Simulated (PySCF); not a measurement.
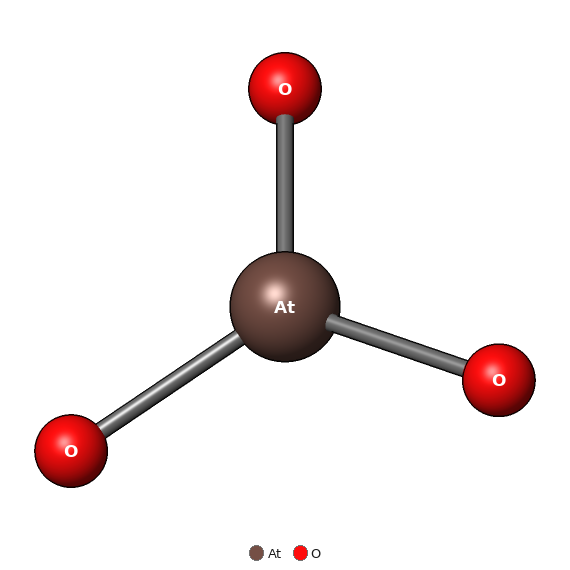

The picture shows a molecular structure as a ball-and-stick model. Every bond is drawn as one stick, whatever its order.

State: charge +1, singlet. The geometry was computed by an optimisation with PBE0/def2-TZVP with core potentials.

Identify the structure.

It has 4 atoms: 1 astatine and 3 oxygen (AtO3(+)). The point group is D3h. All atoms lie on one plane. Coordination: 1 At trigonal planar.

More results for the same structure follow; atom numbers are the same in all pictures, views and colours differ.

**Shape**

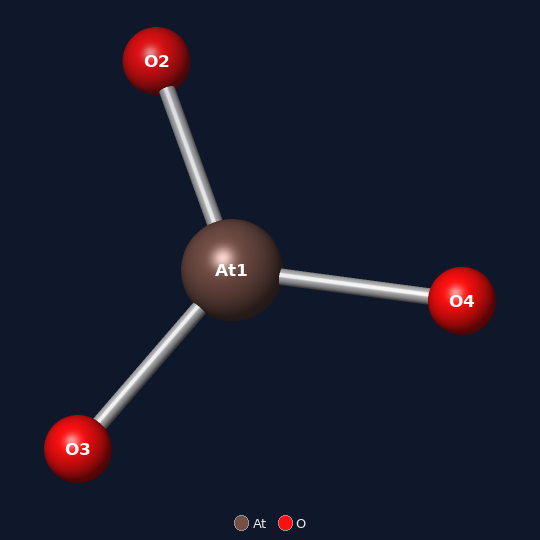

The atoms are numbered.

List the bonds and their lengths.

```tsv
bond	length (Å)
At1–O2	1.858
At1–O3	1.858
At1–O4	1.858
```

**Electronic properties**

Level of theory: RKS-based PBE0, At def2-TZVP with ECP60, O def2-TZVP; scalar-relativistic core potentials; density fitting (PySCF 2.14.0).

Estimate the ideal-gas entropy at 298 K (rigid rotor, harmonic).

Answer. 310.7 J/(mol K).

What is the harmonic zero-point energy?

Answer. 17.0 kJ/mol.

Estimate the mean static polarisability.

Answer. 43.1 bohr³.

What is the HOMO energy (Kohn–Sham orbital)?

Answer. −17.10 eV.

**Charges**

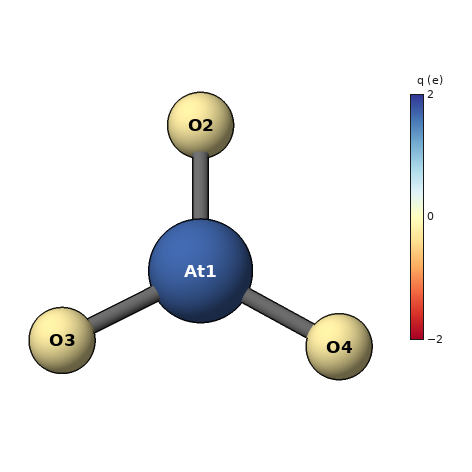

Atoms are coloured by their atomic polar tensor charges. Method: RKS-based PBE0, At def2-TZVP with ECP60, O def2-TZVP; scalar-relativistic core potentials; density fitting (PySCF 2.14.0).

List the atomic polar tensor charges.

```csv
atom,value (e)
At1,1.69
O2,−0.23
O3,−0.23
O4,−0.23
```

**Thermal motion**

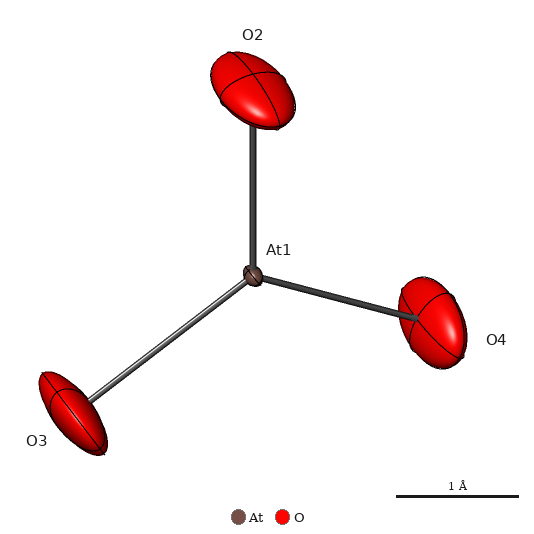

Displacement ellipsoids at the 50 % level, enlarged 3 times, from the internal vibrations of the free molecule (harmonic, no overall translation or rotation; no half-axis is drawn under 0.075 Å). Vibrations computed with RKS-based PBE0, At def2-TZVP with ECP60, O def2-TZVP; scalar-relativistic core potentials; density fitting (PySCF 2.14.0). Temperature: 100 K.

Which atom has the largest mean-square displacement?

Answer. O2, O3, O4, with U_eq = 0.0063 Å².

List U_eq and the three principal root-mean-square amplitudes for each kind of atom.

| atom | U_eq (Å²) | rms amplitudes (Å) |
| --- | --- | --- |
| At1 | 0.00027 | 0.007, 0.007, 0.027 |
| O2, O3, O4 | 0.0063 | 0.036, 0.063, 0.117 |

This isn't the lowest structure that the search found: a singlet minimum of Cs symmetry lies 216 kJ/mol lower at the level of the geometry.

One of the runs behind this, made with PySCF (4 atoms in its input), took 42 s on 2 threads of Arm Neoverse V2. The host was shared with other jobs, which can slow a run.
